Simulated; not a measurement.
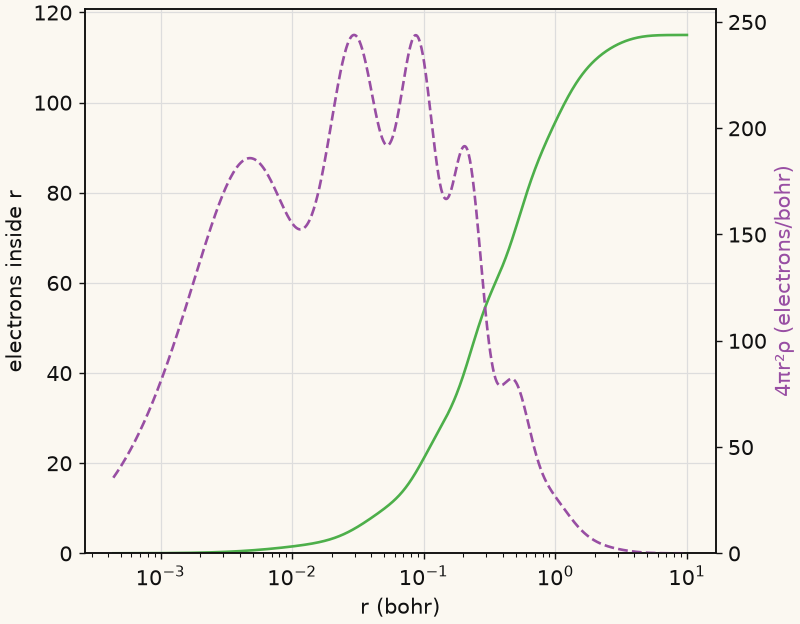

A free Mc atom in the configuration [Rn] 5f13 6d10 7s2 7p4. Method: scalar-relativistic Kohn-Sham, r2SCAN, spin-unpolarised, spherical densities, finite nucleus; computed with the in-house radial solver.

The plot shows the number of electrons inside radius r (solid) and the radial density 4πr²ρ (dashed).

Q: Describe it and give its main numbers.

Answer: The count levels off at 115 electrons. Half of them lie within 0.321 bohr, 90 % within 1.38 bohr and 99 % within 3.58 bohr. The radial density has minima at 0.0115, 0.0526, 0.148 and 0.383 bohr, where the count stands at 1.8, 10.4, 30.2 and 62.6; these part the shells that the density resolves.

Run time: the run behind this took 0.18 s of wall time on one thread (processor not recorded).
